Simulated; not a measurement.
**Run report: C4H9F2In, single-point calculation**

- system: C4H9F2In, SMILES CC(C)[CH2][In]([F])[F]
- method: RKS CAM-B3LYP/6-311G**

The geometry comes from this level: PBE0-D4/def2-TZVP.

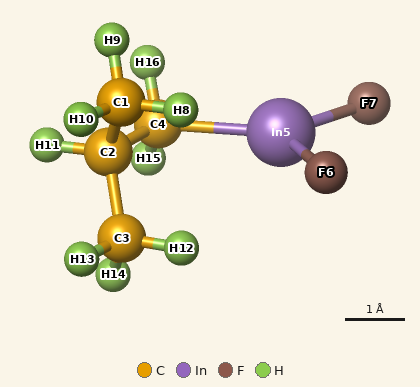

*The structure (ball-and-stick view, seen at a tilt; atoms are numbered from 1 in the order of the input). Sticks mark near contacts.*

Bond lengths as drawn: C–C 1.52 Å, C–H 1.09 to 1.10 Å, C–In 2.14 Å and F–In 1.95 Å.

Input file
```yaml
crystal:
  periodic: [false, false, false]
  atoms:
    - {symbol: C, position_ang: [-1.557698, -0.119295, 0.448704]}
    - {symbol: C, position_ang: [-0.262669, -0.852843, 0.137297]}
    - {symbol: C, position_ang: [0.737080, -0.702039, 1.273046]}
    - {symbol: C, position_ang: [0.326509, -0.414034, -1.195296]}
    - {symbol: In, position_ang: [0.846976, 1.663234, -1.206044]}
    - {symbol: F, position_ang: [0.627482, 2.884292, 0.301770]}
    - {symbol: F, position_ang: [1.605515, 2.722599, -2.650699]}
    - {symbol: H, position_ang: [-1.368312, 0.948366, 0.615760]}
    - {symbol: H, position_ang: [-2.281172, -0.217268, -0.364890]}
    - {symbol: H, position_ang: [-2.021803, -0.507915, 1.357900]}
    - {symbol: H, position_ang: [-0.496637, -1.922088, 0.033333]}
    - {symbol: H, position_ang: [0.962263, 0.355958, 1.455136]}
    - {symbol: H, position_ang: [0.337909, -1.108921, 2.204800]}
    - {symbol: H, position_ang: [1.674431, -1.220745, 1.055697]}
    - {symbol: H, position_ang: [1.242542, -0.956019, -1.442856]}
    - {symbol: H, position_ang: [-0.372408, -0.553282, -2.023657]}
basis:
  gaussian: {orbitals: "6-311G**"}
hamiltonian: {xc: {name: CAM-B3LYP}}
output: {forces: true}
```

Run on 4 threads of Arm Neoverse V1, 23 GiB of memory available, shared host.

Run as:
```bash
dft run in.yaml --threads 4 --pin off --events-out ev --progress --plain --max-ram 11315MiB
```

Output
```
Error: [file] can't be read: No such file or directory (os error 2)
```

What the run reported

| quantity | value |
| --- | --- |
| outcome | refused by the program |

What went wrong

A setting was made wrong on purpose: basis. The program refused the input: “[file] can't be read: No such file or directory (os error 2)”

The run behind this (16 atoms in its input) lasted 0.05 s of wall time on 4 threads of Arm Neoverse V1. The machine was shared, and the program was a development build.
